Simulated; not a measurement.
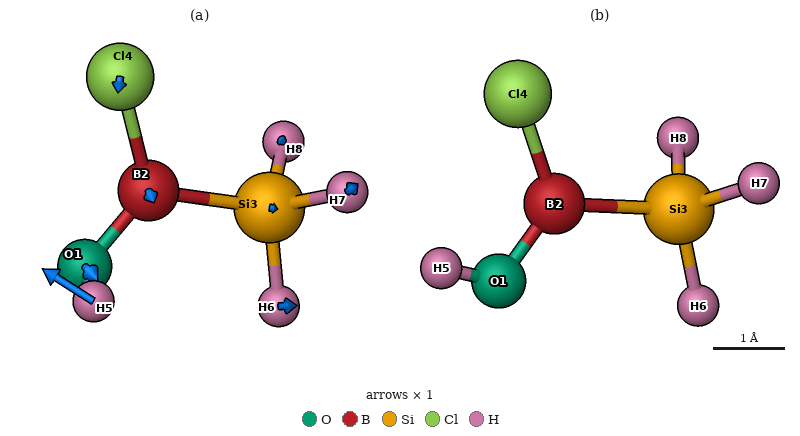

The structure of BSiH₄OCl (coarse preliminary run) before (left) and after (right) a relaxation, at one scale. The blue arrows give the displacements, at their true length.

Style: ball-and-stick. Shown at a tilt.

The start comes from a force field.

Computed with an electronic-structure code, RKS PBE-D4/def2-SVP.

Input
```yaml
crystal:
  periodic: [false, false, false]
  atoms:
    - {symbol: O, position_ang: [-0.785200, 1.407500, -0.954100]}
    - {symbol: B, position_ang: [-0.333400, 0.090300, -0.794600]}
    - {symbol: Si, position_ang: [0.204900, -0.516700, 0.943900]}
    - {symbol: Cl, position_ang: [-0.172700, -1.039000, -2.240700]}
    - {symbol: H, position_ang: [-0.029300, 1.983800, -1.200900]}
    - {symbol: H, position_ang: [0.069700, 0.584400, 1.932500]}
    - {symbol: H, position_ang: [1.679300, -0.912200, 0.904800]}
    - {symbol: H, position_ang: [-0.541300, -1.655200, 1.353400]}
basis:
  gaussian: {orbitals: def2-SVP}
hamiltonian: {xc: pbe, dispersion: d4}
relax: {f_tol: 0.03, max_steps: 200}
```

Describe what moved and what it gained.

The energy falls by 0.852 eV in 11 geometry steps. Largest force component: 2.1 eV/Å at the start, 0.03 eV/Å at the end. The largest move after the best rigid fit is that of H5, 0.88 Å. By element the largest moves are H 0.88 Å, O 0.37 Å, Cl 0.26 Å, B 0.25 Å, Si 0.14 Å. Some distances before and after: B2–Si3 1.918 → 2.030 Å, Si3–H8 1.422 → 1.507 Å, B2–Cl4 1.842 → 1.792 Å, O1–B2 1.402 → 1.353 Å. Among the angles between lasting bonds that change: B2–O1–H5 109.4° → 112.6°, B2–Si3–H6 110.1° → 112.6°, O1–B2–Si3 119.4° → 121.5°. Among other motions, groups turn about O1–B2 by about 85°.

Time and hardware: a run of the calculation behind this (8 atoms in its input) needed 18 s of wall time on 2 threads of Arm Neoverse V2. The command was `dft run in.yaml --threads 2 --pin off --events-out ev --progress --plain --max-ram 4352MiB`. The host was shared, and the program was a development build.
